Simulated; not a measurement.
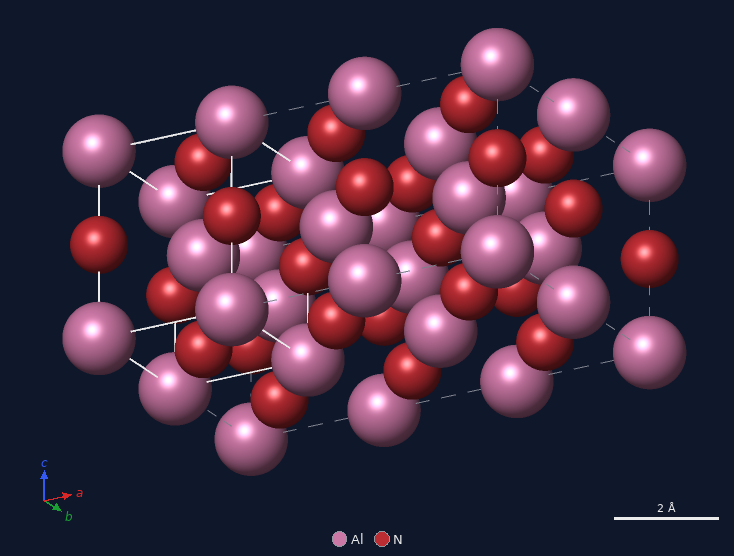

Structure drawing (spheres-only), viewed from a general direction. The solid frame is a single conventional unit cell within a 3×2×1 block.

AlN, space group I4/mmm (No. 139), a = 2.97 Å, b = 2.97 Å, c = 3.93 Å, α = 90.00°, β = 90.00°, γ = 90.00°.

All computed values are from DFT, r2SCAN, plane waves, PAW. Settings: wavefunction cutoff 500 eV, k-points about 0.27 Å⁻¹ apart, no spin polarisation.

**Is it a metal or an insulator at this level of theory?**

An insulator at this level, with a gap of 4.56 eV, indirect; the smallest direct gap is 5.56 eV.

**What does the calculation give for ε∞?**

ε∞ averages 4.9.

Starting structure: a structure type filled with these elements by a generator (whether the compound takes this form wasn't checked). The cell was then strained or its atoms displaced on purpose. The program was used for an electronic-structure calculation on it.

Cost: the run behind this (2 atoms in its input) needed 30 s (wall time) on 2 threads of AMD EPYC 7R13 (Zen 3), with a peak memory of 0.76 GiB. The host was shared with other jobs. The program was a development build.
